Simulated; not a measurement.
**A single-molecule junction: oligo(phenylene ethynylene) of 3 rings with thiolate ends, between Au (111) faces with pyramids**

Where do the molecule's levels lie against the Fermi level, and what passes?

Program: an electronic-structure code. Level of theory: DFT PBE, plane waves, PAW; relaxation of a junction, electrodes held but for their tips, in the first sound run; inputs show where later runs differ. Results are calculated unless marked as measured.

## Step 1: The structure

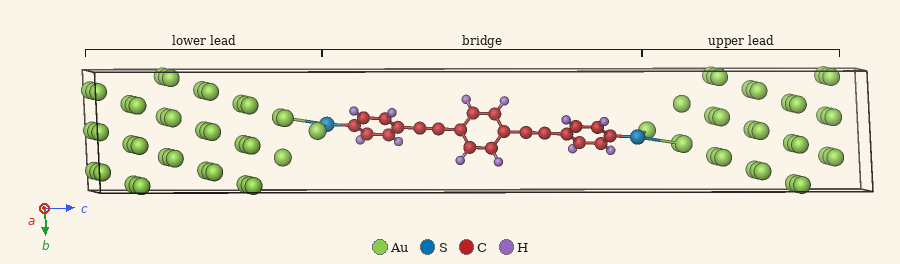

Start, viewed from the side, with the c axis across the page; gold green, sulfur blue, carbon red, hydrogen purple.

The cell holds 125 atoms: 89 Au, 2 S, 22 C and 12 H. Its edges and angles: a = 8.825 Å, b = 8.825 Å, c = 49.661 Å, α = 90.0°, β = 90.0°, γ = 60.0°. Electrodes: Au (111) 3x3 face with a four-atom pyramid; the apex atoms were set 21.176 Å apart; the free molecule is Sc1ccc(C#Cc2ccc(C#Cc3ccc(S)cc3)cc2)cc1. Regions: lower lead, 49 atoms (49 Au); bridge, 36 atoms (2 S, 22 C and 12 H); upper lead, 40 atoms (40 Au). The structure is stacked along c, and the current runs across the ab planes.

## Step 2: Relaxation of the scattering region

The bridge and the electrodes' tips relax, while 81 atoms stay at the lead's spacing, so that the ends still repeat as a lead.

Input file input.yaml:

```yaml
crystal:
  lattice:
    - [8.8246926292, 0.0, 0.0]
    - [4.4123463146, 7.6424079975, 0.0]
    - [0.0, 0.0, 49.6608442546]
  atoms:
    - { symbol: Au, position: [0.5, 0.5, 0.0] }
    - { symbol: Au, position: [0.5, 0.833333333, 0.0] }
    - { symbol: Au, position: [0.5, 0.166666667, 0.0] }
    - { symbol: Au, position: [0.833333333, 0.5, 0.0] }
    - { symbol: Au, position: [0.833333333, 0.833333333, 0.0] }
    - { symbol: Au, position: [0.833333333, 0.166666667, 0.0] }
    - { symbol: Au, position: [0.166666667, 0.5, 0.0] }
    - { symbol: Au, position: [0.166666667, 0.833333333, 0.0] }
    - { symbol: Au, position: [0.166666667, 0.166666667, 0.0] }
    - { symbol: Au, position: [0.611111111, 0.611111111, 0.048363598] }
    - { symbol: Au, position: [0.611111111, 0.944444444, 0.048363598] }
    - { symbol: Au, position: [0.611111111, 0.277777778, 0.048363598] }
    - { symbol: Au, position: [0.944444444, 0.611111111, 0.048363598] }
    - { symbol: Au, position: [0.944444444, 0.944444444, 0.048363598] }
    - { symbol: Au, position: [0.944444444, 0.277777778, 0.048363598] }
    - { symbol: Au, position: [0.277777778, 0.611111111, 0.048363598] }
    - { symbol: Au, position: [0.277777778, 0.944444444, 0.048363598] }
    - { symbol: Au, position: [0.277777778, 0.277777778, 0.048363598] }
    - { symbol: Au, position: [0.722222222, 0.722222222, 0.096727196] }
    - { symbol: Au, position: [0.722222222, 0.055555556, 0.096727196] }
    - { symbol: Au, position: [0.722222222, 0.388888889, 0.096727196] }
    - { symbol: Au, position: [0.055555556, 0.722222222, 0.096727196] }
    - { symbol: Au, position: [0.055555556, 0.055555556, 0.096727196] }
    - { symbol: Au, position: [0.055555556, 0.388888889, 0.096727196] }
    - { symbol: Au, position: [0.388888889, 0.722222222, 0.096727196] }
    - { symbol: Au, position: [0.388888889, 0.055555556, 0.096727196] }
    - { symbol: Au, position: [0.388888889, 0.388888889, 0.096727196] }
    - { symbol: Au, position: [0.833333333, 0.833333333, 0.145090795] }
    - { symbol: Au, position: [0.833333333, 0.166666667, 0.145090795] }
    - { symbol: Au, position: [0.833333333, 0.5, 0.145090795] }
[... 89 atom lines left out ...]
    - { symbol: Au, position: [0.055555556, 0.722222222, 0.951636402] }
    - { symbol: Au, position: [0.055555556, 0.055555556, 0.951636402] }
    - { symbol: Au, position: [0.055555556, 0.388888889, 0.951636402] }
    - { symbol: Au, position: [0.388888889, 0.722222222, 0.951636402] }
    - { symbol: Au, position: [0.388888889, 0.055555556, 0.951636402] }
    - { symbol: Au, position: [0.388888889, 0.388888889, 0.951636402] }
kpoints:
  mp_grid: { grid: [2, 2, 1] }
scf:
  occupations: { method: fermi_dirac, width: 0.1 }
hamiltonian:
  xc: pbe
relax:
  constraints:
    - { sites: [0, 1, 2, 3, 4, 5, 6, 7, 8, 9, 10, 11, 12, 13, 14, 15, 16, 17, 18, 19, 20, 21, 22, 23, 24, 25, 26, 27, 28, 29, 30, 31, 32, 33, 34, 35, 36, 37, 38, 39, 40, 41, 42, 43, 44, 89, 90, 91, 92, 93, 94, 95, 96, 97, 98, 99, 100, 101, 102, 103, 104, 105, 106, 107, 108, 109, 110, 111, 112, 113, 114, 115, 116, 117, 118, 119, 120, 121, 122, 123, 124] }
  f_tol: 0.05
  max_steps: 35
```

On the command line:

```bash
$ dft run input.yaml --threads 16 --pin off --max-ram 61440MiB --backend cuda --events-out ev --progress --plain --runs-dir out
```

Numbers of over 12 decimals in the logs are rounded to 6 here.

Output:

```text
Warning: at least one further symmetry operation maps every atom of the structure, as the run holds it, onto an atom to within 3.62e-5 (fractional), and is not used: no operation is sought that the atoms, as the run holds them, miss by more than 2.00e-5, twice crystal.symmetry.tolerance (1.0e-5). The run uses 1 unitary operations. The run imposes no operation that its atoms and lattice do not hold. Figures that only  [...]
Engine: dft, aarch64-unknown-linux-gnu
Pseudopotentials: kind: paw
Pseudopotential: Au, paw, valence charge 19, recommended cutoff 420 eV (normal), Au.paw
Pseudopotential: S, paw, valence charge 6, recommended cutoff 420 eV (normal), S.paw
Pseudopotential: C, paw, valence charge 4, recommended cutoff 420 eV (normal), C.paw
Pseudopotential: H, paw, valence charge 1, recommended cutoff 420 eV (normal), H.paw
Functional definition: PBE
  parameter kappa = 0.804
  parameter beta = 0.066725
  exchange = pbe_x(kappa = kappa, mu = beta*pi^2/3)
  correlation = pbe_c(beta = beta)
[...]
Crystal: 125 atoms, lattice volume = 3349.222 Å³
Basis set: ecut = 420 eV, 65451 PW (Γ), exchange–correlation on 120×120×720 points (8 copies of the dense FFT grid, shifted against one another)
Bands: 1082, of which v1, the nominal top of the filled ones, is band 902 counted from 1 (901 counted from 0)
Symmetry: 1 space group operations
Space group: P1 (ITA 1), of the structure as read, at distance tolerance 1.5e-4 Å
k-points: 4
Non-local potential: Au, projectors of the file, l = 0: 3, l = 1: 2, l = 2: 2, l = 3: 1
Non-local potential: S, projectors of the file, l = 0: 2, l = 1: 2, l = 2: 2
Non-local potential: C, projectors of the file, l = 0: 2, l = 1: 2, l = 2: 1
Non-local potential: H, projectors of the file, l = 0: 2, l = 1: 1
PAW form: soft (Blöchl's): semilocal exchange-correlation on the pseudo side does not see the compensation charge
PAW one-centre angular grid: Au, 590 points (default); XC on 64 Gauss nodes
PAW one-centre angular grid: S, 110 points (default); XC on 64 Gauss nodes
PAW one-centre angular grid: C, 110 points (default); XC on 64 Gauss nodes
PAW one-centre angular grid: H, 110 points (default); XC on 64 Gauss nodes
Initial density: superposition of atomic densities (neutral atoms: chi_scale 0, normalization atom), corrected by the library's trained network
Initial wavefunctions: pseudopotential atomic-orbital guess
[...]
Functional: x = pbe(κ = 0.804, μ = 0.219515), c = pbe(β = 0.066725)
SCF iter   1: F=—  HF=-1177788.134976 eV  |F-HF|=—  |Δ(HF+E_count)|=         —  Δρ=4.39e-3  dr2=3.58e1  ethr=1.77e-3  ⟨swp⟩=6.0  Hψ=16298  notcnv=0  defer=186
preconditioner: auto → LDOS  [metal: Δε(μ)=0.004 eV  Ē_g=8.852 eV  σ=0.100 eV  W_gap=0.01  n_scr=848 (ndim 8)  ℏωp=21.2 eV  f_vac=0.413  D(μ)=47.56/eV (n_scr^D=216)  β→1.0]
SCF iter   2: F=—  HF=-1177789.545569 eV  |F-HF|=—  |Δ(HF+E_count)|=    1.41e0  Δρ=1.40e-2  dr2=1.92e2  ethr=1.77e-3  ⟨swp⟩=2.0  Hψ=7058  notcnv=0  defer=470  recentre
[...]
SCF iter  13: F=-1177787.354079 eV  HF=-1177787.354094 eV  |F-HF|=1.47e-5  |Δ(HF+E_count)|=   7.83e-6  Δρ=6.66e-6  dr2=1.56e-5  ethr=3.47e-9  ⟨swp⟩=4.0  Hψ=10665  notcnv=0
SCF 1 converged in 13 iterations: F = -1177787.354079 eV  dr2 = 1.56e-5
  greatest PAW one-centre occupation: 1.000 electrons in one spin orbital (limit 2), on the Au atom at site 93 (counted from 0), in its partial waves of l = 0
relax step   1: F+E_penalty+E_count = -1177787.35407929 eV  Δ(F+E_penalty+E_count) = +0.000e0 eV  max|allowed force component| = 1.967e0 eV/Å  Δτ_max = 0.0000 Å  (13 SCF iters, dr2 threshold 6.25e-5 eV, accepted)
[...]
SCF 2 converged in 6 iterations: F = -1177788.256808 eV  dr2 = 4.36e-5
[...]
SCF 5 converged in 9 iterations: F = -1177788.676733 eV  dr2 = 1.95e-8
[...]
SCF 8 converged in 8 iterations: F = -1177788.714375 eV  dr2 = 7.22e-7
[...]
SCF 11 converged in 7 iterations: F = -1177788.738343 eV  dr2 = 5.86e-6
[...]
SCF 14 converged in 7 iterations: F = -1177788.768639 eV  dr2 = 4.66e-6
[...]
SCF 17 converged in 6 iterations: F = -1177788.825117 eV  dr2 = 1.89e-5
[...]
SCF 20 converged in 6 iterations: F = -1177788.890245 eV  dr2 = 8.54e-6
[...]
SCF 23 converged in 9 iterations: F = -1177788.929439 eV  dr2 = 1.50e-8
[...]
SCF 26 converged in 5 iterations: F = -1177788.946201 eV  dr2 = 3.71e-6
[...]
SCF 29 converged in 5 iterations: F = -1177788.954654 eV  dr2 = 1.53e-6
[...]
SCF 32 converged in 8 iterations: F = -1177788.958747 eV  dr2 = 4.20e-8
[...]
SCF converged after 3 iterations
[...]
- { symbol: C, position: [0.630150, 0.476695, 0.578324] }
    - { symbol: C, position: [0.666596, 0.459444, 0.605990] }
    - { symbol: C, position: [0.527800, 0.536221, 0.624825] }
    - { symbol: C, position: [0.561067, 0.512572, 0.652110] }
    - { symbol: C, position: [0.733991, 0.411305, 0.661718] }
    - { symbol: C, position: [0.873202, 0.337599, 0.642994] }
    - { symbol: C, position: [0.840205, 0.361240, 0.615662] }
    - { symbol: S, position: [0.787940, 0.369358, 0.695627] }
    - { symbol: H, position: [0.546773, 0.428658, 0.333478] }
    - { symbol: H, position: [0.606227, 0.386780, 0.382519] }
    - { symbol: H, position: [0.052137, 0.697196, 0.398728] }
    - { symbol: H, position: [-0.00729433, 0.739693, 0.349675] }
    - { symbol: H, position: [0.185458, 0.659959, 0.486797] }
    - { symbol: H, position: [0.269041, 0.650900, 0.534832] }
    - { symbol: H, position: [0.814554, 0.339857, 0.513203] }
    - { symbol: H, position: [0.730971, 0.348917, 0.465167] }
    - { symbol: H, position: [0.393778, 0.613116, 0.617479] }
    - { symbol: H, position: [0.453231, 0.571319, 0.666520] }
    - { symbol: H, position: [1.007302, 0.260286, 0.650327] }
    - { symbol: H, position: [0.947872, 0.302705, 0.601273] }
    - { symbol: Au, position: [0.535227, 0.484038, 0.721073] }
    - { symbol: Au, position: [0.608254, 0.629175, 0.762945] }
    - { symbol: Au, position: [0.287757, 0.604938, 0.760262] }
    - { symbol: Au, position: [0.606752, 0.263493, 0.762824] }
    - { symbol: Au, position: [0.388889, 0.388889, 0.806546] }
    - { symbol: Au, position: [0.388888889, 0.722222222, 0.806546] }
    - { symbol: Au, position: [0.388888889, 0.055556, 0.806546] }
    - { symbol: Au, position: [0.722222, 0.388889, 0.806546] }
    - { symbol: Au, position: [0.722222, 0.722222222, 0.806546] }
    - { symbol: Au, position: [0.722222, 0.055556, 0.806546] }
    - { symbol: Au, position: [0.055556, 0.388889, 0.806546] }
    - { symbol: Au, position: [0.055556, 0.722222222, 0.806546] }
    - { symbol: Au, position: [0.055556, 0.055556, 0.806546] }
    - { symbol: Au, position: [0.5, 0.500000, 0.854909205] }
    - { symbol: Au, position: [0.500000, 0.833333, 0.854909205] }
    - { symbol: Au, position: [0.500000, 0.166667, 0.854909205] }
    - { symbol: Au, position: [0.833333, 0.500000, 0.854909205] }
    - { symbol: Au, position: [0.833333, 0.833333, 0.854909205] }
    - { symbol: Au, position: [0.833333, 0.166667, 0.854909205] }
    - { symbol: Au, position: [0.166667, 0.500000, 0.854909205] }
    - { symbol: Au, position: [0.166667, 0.833333, 0.854909205] }
    - { symbol: Au, position: [0.166666667, 0.166667, 0.854909205] }
    - { symbol: Au, position: [0.611111, 0.611111111, 0.903273] }
    - { symbol: Au, position: [0.611111, 0.944444, 0.903273] }
    - { symbol: Au, position: [0.611111111, 0.277777778, 0.903273] }
    - { symbol: Au, position: [0.944444, 0.611111111, 0.903273] }
    - { symbol: Au, position: [0.944444, 0.944444, 0.903273] }
    - { symbol: Au, position: [0.944444, 0.277777778, 0.903273] }
    - { symbol: Au, position: [0.277778, 0.611111111, 0.903273] }
    - { symbol: Au, position: [0.277778, 0.944444, 0.903273] }
    - { symbol: Au, position: [0.277778, 0.277777778, 0.903273] }
    - { symbol: Au, position: [0.722222, 0.722222222, 0.951636402] }
    - { symbol: Au, position: [0.722222, 0.055556, 0.951636402] }
    - { symbol: Au, position: [0.722222, 0.388889, 0.951636402] }
    - { symbol: Au, position: [0.055556, 0.722222222, 0.951636402] }
    - { symbol: Au, position: [0.055556, 0.055556, 0.951636402] }
    - { symbol: Au, position: [0.055556, 0.388889, 0.951636402] }
    - { symbol: Au, position: [0.388888889, 0.722222222, 0.951636402] }
    - { symbol: Au, position: [0.388888889, 0.055556, 0.951636402] }
    - { symbol: Au, position: [0.388889, 0.388889, 0.951636402] }
```

The job ended after 98 s (1 × NVIDIA GB200 with 16 threads of Arm Neoverse V2, shared host; peak memory 2.4 GiB).

This run has no spin polarisation although its electron count is odd.

Step by step (22 of 34):

```csv
step,energy less that of the first step (eV),largest force component (eV/Å)
1,0.0000,1.9666
3,-1.2655,0.3423
4,-1.2458,0.4249
6,-1.3371,0.0859
7,-1.3490,0.0677
9,-1.3679,0.1613
10,-1.3745,0.1187
12,-1.3902,0.1448
14,-1.4146,0.1695
15,-1.4296,0.2383
17,-1.4710,0.2646
18,-1.4968,0.2255
20,-1.5362,0.1870
21,-1.5533,0.1535
23,-1.5754,0.0965
25,-1.5880,0.2723
26,-1.5921,0.0656
28,-1.5972,0.1512
29,-1.6006,0.0853
31,-1.6040,0.0309
32,-1.6047,0.0636
34,-1.6057,0.0336
```

Relaxation step 4 was tried and not accepted.

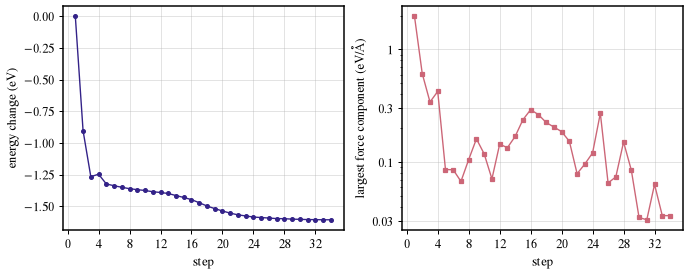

Energy and largest force along the relaxation.

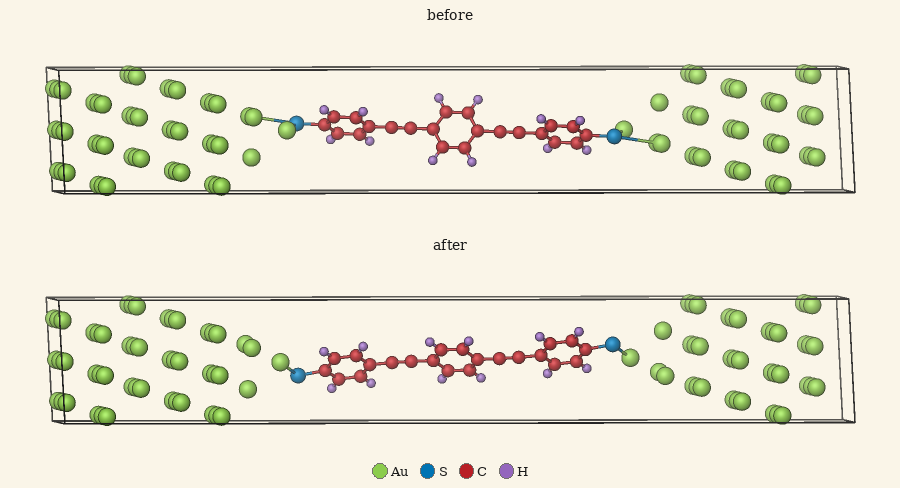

Before and after, at one scale.

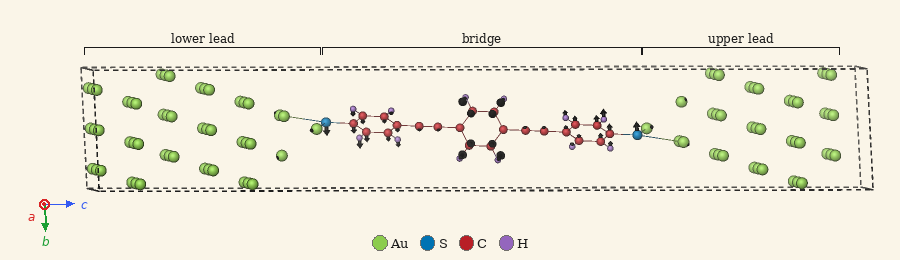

Displacements in the relaxation, scaled; the longest in the cell stands for 2.91 Å.

The atoms that moved most (Å):

```csv
atom,dx,dy,dz,length
H78,-2.714,-0.668,0.822,2.913
H80,2.713,0.667,-0.822,2.912
H79,-2.543,-0.829,0.796,2.790
H81,2.542,0.828,-0.796,2.789
C60,-1.527,-0.371,0.476,1.641
C63,1.526,0.369,-0.476,1.640
C61,-1.436,-0.459,0.435,1.569
C64,1.435,0.458,-0.435,1.568
```

This step gave:

```yaml
energy_at_zero_smearing: -1177788.2187 eV
```

The largest force component on a free atom ends at 0.034 eV/Å, under the limit of 0.05. The apex atoms end 21.96 Å apart, and their nearest bridge atoms lie at 2.31 Å (Au–S) and 2.31 Å (Au–S).

[end of part 1 of 3]

[Logs are printed without paths, hosts, clocks, repeated set-up lines and the standing remarks that a program may print on its own settings, such as how far it seeks lower states.]

[Hosts, paths, dates, database ids (printed as entryN), source tags and the programs' standing remarks are cut or masked in the printed files.]
